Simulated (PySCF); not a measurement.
# SiH3F (SiFH3): CCSDT(Q)/STO-6G

What is the energy change on altering one bond length of SiH3F (SiFH3) at CCSDT(Q)/STO-6G? 

The calculation is run with PySCF 2.14.0.

10 further runs of the same task are left out: 1 that didn't finish, 9 set aside as unsound or not needed.

### Step 1. The molecule

SiH3F has 5 atoms, charge 0, and is taken as a singlet. As SMILES, `[H][Si]([H])([H])F`. The coordinates come from a GFN2-xTB relaxation.

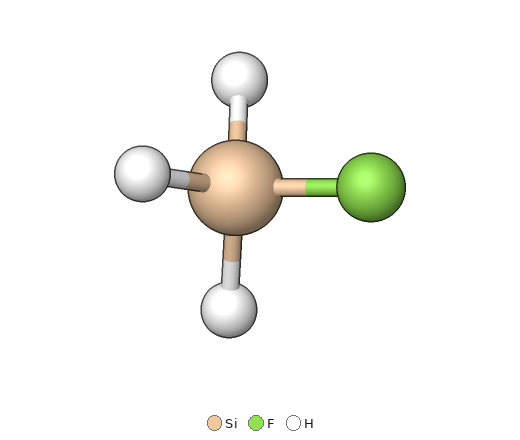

Viewed from a chosen angle; silicon light orange, fluorine green, hydrogen white.

### Step 2. A single-point energy at CCSDT(Q)/STO-6G

File job.py:

```python
# SiFH3
from pyscf import gto, cc

molecule = gto.M(
    atom='''
Si    -0.000700     0.001210    -0.093590
F      0.010860    -0.019140     1.511980
H      1.400270     0.011030    -0.482220
H     -0.709280     1.218920    -0.453380
H     -0.701150    -1.212020    -0.482790
''',
    basis='sto-6g',
    max_memory=1860,
    verbose=3,
    charge=0,
)

calc0 = molecule.RHF()
calc0.conv_tol = 1e-10
calc0.kernel()
if not calc0.converged:
    calc0 = calc0.newton().run(calc0.mo_coeff, calc0.mo_occ)

mycc = cc.CCSDT(calc0, frozen=6)
mycc.kernel()
e_bracket, e_q = mycc.ccsdt_q()
etot = mycc.e_tot + e_q
print('Final energy', etot)
```

The run is started by

```
$ OMP_NUM_THREADS=1 python job.py
```

What it wrote:

```text
converged SCF energy = -388.61014853929
_make_eris_incore_RCCSDT

WARN: A large `blksize` is being used, which may cause large memory consumption
      for storing contraction intermediates. If memory is sufficient, consider using
      `pyscf.cc.rccsdt_highm.RCCSDT` instead.

RCCSDT converged
E(RCCSDT) = -388.6874639843543   E_corr = -0.07731544506451477
E_corr(same-spin) = -0.00427857651095529
E_corr(oppo-spin) = -0.0730368685535595
_make_eris_incore_RCCSDT
Final energy -388.6875065291655
```

It took 1.8 s on 1 thread of Arm Neoverse V1, shared host; peak memory 0.12 GiB.

### Step 3. The distorted shape at the same level

File calc.py:

```python
from pyscf import gto, cc

system = gto.Mole()
system.atom = [
    ('Si', (1.260100, 2.185007, 0.606964)),
    ('F', (1.271660, 2.164657, 2.212534)),
    ('H', (2.661070, 2.194827, 0.218334)),
    ('H', (0.551520, 3.402717, 0.247174)),
    ('H', (-0.701150, -1.212020, -0.482790)),
]
system.max_memory = 1860
system.spin = 0
system.verbose = 4
system.basis = 'sto-6g'
system.build()

myscf = system.RHF()
myscf.conv_tol = 1e-10
myscf.kernel()
if not myscf.converged:
    myscf = myscf.newton().run(myscf.mo_coeff, myscf.mo_occ)

mycc = cc.CCSDT(myscf, frozen=6)
mycc.kernel()
e_bracket, e_q = mycc.ccsdt_q()
e_final = mycc.e_tot + e_q
print(f'total energy: {e_final:.8f} hartree')
```

The run is started by

```
$ OMP_NUM_THREADS=1 python calc.py
```

What it wrote:

```text
PySCF version 2.14.0

[INPUT] num. atoms = 5
[INPUT] num. electrons = 26
[INPUT] charge = 0
[INPUT] spin (= nelec alpha-beta = 2S) = 0
[INPUT] symmetry False subgroup None
[INPUT] Mole.unit = angstrom
[INPUT] Symbol           X                Y                Z      unit          X                Y                Z       unit  Magmom
[INPUT]  1 Si     1.260100000000   2.185007000000   0.606964000000 AA    2.381243889564   4.129064810258   1.146995727471 Bohr   0.0
[INPUT]  2 F      1.271660000000   2.164657000000   2.212534000000 AA    2.403089123564   4.090608883623   4.181083301288 Bohr   0.0
[INPUT]  3 H      2.661070000000   2.194827000000   0.218334000000 AA    5.028693498296   4.147621920801   0.412591463681 Bohr   0.0
[INPUT]  4 H      0.551520000000   3.402717000000   0.247174000000 AA    1.042221752220   6.430203209402   0.467091165113 Bohr   0.0
[INPUT]  5 H     -0.701150000000  -1.212020000000  -0.482790000000 AA   -1.324981472239  -2.290385857495  -0.912340875679 Bohr   0.0

nuclear repulsion = 58.8909861379781
number of shells = 11
number of NR pGTOs = 102
number of NR cGTOs = 17
basis = sto-6g
ecp = {}

******** <class 'pyscf.scf.hf.RHF'> ********
method = RHF
initial guess = minao
damping factor = 0
level_shift factor = 0
DIIS = <class 'pyscf.scf.diis.CDIIS'>
diis_start_cycle = 1
diis_space = 8
diis_damp = 0
SCF conv_tol = 1e-10
SCF conv_tol_grad = None
SCF max_cycles = 50
direct_scf = True
direct_scf_tol = 1e-13
Set gradient conv threshold to 1e-05
Initial guess from minao.
init E= -387.923108629872
  HOMO = -0.135444049524941  LUMO = -0.0583005792637135  gap/eV = 2.09918
cycle= 1 E= -387.976376425106  delta_E= -0.0533  |g|= 0.402  |ddm|= 2.38
  HOMO = -0.118901559804033  LUMO = 0.145917259576802  gap/eV = 7.20609
cycle= 2 E= -387.867054311584  delta_E= 0.109  |g|= 0.326  |ddm|= 3.31
  HOMO = -0.124528574651624  LUMO = -1.53487812926123e-05  gap/eV = 3.38818
cycle= 3 E= -388.059132777834  delta_E= -0.192  |g|= 0.19  |ddm|= 3.24
  HOMO = -0.0553914226307344  LUMO = -0.0110633284967399  gap/eV = 1.20623
cycle= 4 E= -388.219397697299  delta_E= -0.16  |g|= 0.0174  |ddm|= 1.73
  HOMO = -0.114458606812787  LUMO = 0.0415888500671009  gap/eV = 4.24627
cycle= 5 E= -388.218546668458  delta_E= 0.000851  |g|= 0.0351  |ddm|= 0.11
  HOMO = -0.106631480891216  LUMO = 0.0347801333541174  gap/eV = 3.84801
cycle= 6 E= -388.218000967208  delta_E= 0.000546  |g|= 0.0432  |ddm|= 0.0244
  HOMO = -0.119291370785108  LUMO = 0.0355939699347995  gap/eV = 4.21464
cycle= 7 E= -388.219201800239  delta_E= -0.0012  |g|= 0.0225  |ddm|= 0.206
  HOMO = -0.116101663275865  LUMO = 0.0369376202745157  gap/eV = 4.16441
cycle= 8 E= -388.219655090801  delta_E= -0.000453  |g|= 0.00163  |ddm|= 0.0753
  HOMO = -0.116512952276768  LUMO = 0.0369762021279849  gap/eV = 4.17665
cycle= 9 E= -388.219657282012  delta_E= -2.19e-06  |g|= 0.000644  |ddm|= 0.00721
  HOMO = -0.116492395612365  LUMO = 0.0370232579349309  gap/eV = 4.17737
cycle= 10 E= -388.219657638191  delta_E= -3.56e-07  |g|= 0.000115  |ddm|= 0.0017
  HOMO = -0.116481857426769  LUMO = 0.0370290593487719  gap/eV = 4.17724
cycle= 11 E= -388.219657649323  delta_E= -1.11e-08  |g|= 2.68e-05  |ddm|= 0.000279
  HOMO = -0.116473233489513  LUMO = 0.0370264850789604  gap/eV = 4.17694
cycle= 12 E= -388.219657649946  delta_E= -6.23e-10  |g|= 6.23e-07  |ddm|= 8.3e-05
  HOMO = -0.116473441129368  LUMO = 0.0370265928008275  gap/eV = 4.17695
cycle= 13 E= -388.219657649945  delta_E= 5.68e-13  |g|= 1.54e-07  |ddm|= 2.23e-06
  HOMO = -0.116473346679382  LUMO = 0.037026541073744  gap/eV = 4.17694
Extra cycle  E= -388.219657649946  delta_E= -4.55e-13  |g|= 2.54e-07  |ddm|= 1.15e-06
converged SCF energy = -388.219657649946

******** <class 'pyscf.cc.rccsdt.RCCSDT'> ********
RCCSDT nocc = 7, nmo = 11
Allocating only the i<=j<=k part of the T3 amplitude in memory
frozen orbitals 6
max_cycle = 50
conv_tol = 1e-07
conv_tol_normt = 1e-06
diis with the T3 amplitude
diis_space = 6
diis_start_cycle = 0
diis_start_energy_diff = 1e+09
einsum_backend: numpy
_make_eris_incore_RCCSDT
blksize  7    blksize_oovv  4    blksize_oooo  4    blksize_vvvv  1

WARN: A large `blksize` is being used, which may cause large memory consumption
      for storing contraction intermediates. If memory is sufficient, consider using
      `pyscf.cc.rccsdt_highm.RCCSDT` instead.

Approximate memory usage estimate
    T3 memory                42.0 KB
    R3 memory                42.0 KB
    Symmetrized T3 memory    28.0 KB
    ERIs memory               114 KB
    T1-ERIs memory            114 KB
    Intermediates memory      114 KB
    Block workspace          88.0 KB
    T3 einsum buffer         88.0 KB
Total estimated memory        631 KB
Init t2, MP2 energy = -388.451089410749  E_corr(MP2) -0.231431760803
Init E_corr(RCCSDT) = -0.231431760803212
cycle =  1  E_corr(RCCSDT) = -0.237347355602  dE = -5.915594799281e-03  norm(d tamps) = 3.72431082e-01
cycle =  2  E_corr(RCCSDT) = -0.293130291002  dE = -5.578293539917e-02  norm(d tamps) = 6.03961418e-01
cycle =  3  E_corr(RCCSDT) = -0.263052228076  dE =  3.007806292580e-02  norm(d tamps) = 1.37749501e+00
cycle =  4  E_corr(RCCSDT) = -0.272655315018  dE = -9.603086941719e-03  norm(d tamps) = 1.44890503e-01
cycle =  5  E_corr(RCCSDT) = -0.283589771562  dE = -1.093445654446e-02  norm(d tamps) = 8.39919258e-02
cycle =  6  E_corr(RCCSDT) = -0.290109848420  dE = -6.520076858087e-03  norm(d tamps) = 2.69061595e-02
cycle =  7  E_corr(RCCSDT) = -0.289426717880  dE =  6.831305400047e-04  norm(d tamps) = 1.81478259e-02
cycle =  8  E_corr(RCCSDT) = -0.287745958284  dE =  1.680759595825e-03  norm(d tamps) = 1.19563665e-02
cycle =  9  E_corr(RCCSDT) = -0.287733736708  dE =  1.222157603270e-05  norm(d tamps) = 8.57005965e-04
cycle = 10  E_corr(RCCSDT) = -0.287747945926  dE = -1.420921733980e-05  norm(d tamps) = 3.97695697e-04
cycle = 11  E_corr(RCCSDT) = -0.287707964223  dE =  3.998170238673e-05  norm(d tamps) = 2.91157981e-04
cycle = 12  E_corr(RCCSDT) = -0.287709660363  dE = -1.696140208063e-06  norm(d tamps) = 1.47516134e-04
cycle = 13  E_corr(RCCSDT) = -0.287704059016  dE =  5.601347567441e-06  norm(d tamps) = 6.57304171e-05
cycle = 14  E_corr(RCCSDT) = -0.287705537668  dE = -1.478652509102e-06  norm(d tamps) = 4.08534784e-05
cycle = 15  E_corr(RCCSDT) = -0.287704191939  dE =  1.345728898428e-06  norm(d tamps) = 2.53689630e-05
cycle = 16  E_corr(RCCSDT) = -0.287703869861  dE =  3.220785450564e-07  norm(d tamps) = 1.05674756e-05
cycle = 17  E_corr(RCCSDT) = -0.287704165773  dE = -2.959121165880e-07  norm(d tamps) = 4.71531550e-06
cycle = 18  E_corr(RCCSDT) = -0.287704007651  dE =  1.581223502134e-07  norm(d tamps) = 2.33922310e-06
cycle = 19  E_corr(RCCSDT) = -0.287704152463  dE = -1.448123090886e-07  norm(d tamps) = 1.40443655e-06
cycle = 20  E_corr(RCCSDT) = -0.287704103320  dE =  4.914335355322e-08  norm(d tamps) = 9.63620995e-07
RCCSDT converged
E(RCCSDT) = -388.5073617532653   E_corr = -0.2877041033196515
E_corr(same-spin) = -0.00679423589517343
E_corr(oppo-spin) = -0.280909867424478
_make_eris_incore_RCCSDT
[Q] correction =  5.037606909821e-04    (Q) correction = -1.218948197209e-03
total energy: -388.50858070 hartree
```

Wall time 1.9 s (1 thread of Arm Neoverse V1, shared host); peak memory 0.12 GiB.

### Step 4. What came out

Level: CCSDT(Q)/STO-6G, 6 core orbitals frozen.

| quantity | value |
| --- | --- |
| first shape: total energy | -388.68751 Eh |
| first shape: dipole moment (Hartree–Fock density) | 1.46 D |
| first shape: HOMO energy (Hartree–Fock orbitals) | -10.54 eV |
| first shape: LUMO energy (Hartree–Fock orbitals) | 12.70 eV |
| first shape: HOMO–LUMO gap (Hartree–Fock orbitals) | 23.25 eV |
| first shape: correlation energy (6 core orbitals frozen) | -77.4 mEh |
| first shape: T1 diagnostic | 0.008 |
| distorted shape: total energy | -388.50858 Eh |
| distorted shape: dipole moment (Hartree–Fock density) | 2.39 D |
| distorted shape: HOMO energy (Hartree–Fock orbitals) | -3.17 eV |
| distorted shape: LUMO energy (Hartree–Fock orbitals) | 1.01 eV |
| distorted shape: HOMO–LUMO gap (Hartree–Fock orbitals) | 4.18 eV |
| distorted shape: correlation energy (6 core orbitals frozen) | -288.9 mEh |
| distorted shape: T1 diagnostic | 0.042 |
| energy change with the Si1–H5 bond stretched from 1.454 to 4.071 Å | 4.869 eV |

With the Si1–H5 bond stretched from 1.454 to 4.071 Å the energy rises by 4.87 eV (112 kcal/mol). The first shape isn't relaxed at this level, so the change isn't measured from a minimum. The minimal basis adds a large error of its own. The T1 diagnostic (distorted shape) of 0.042 is above the customary mark for such species, so a single reference may not serve.
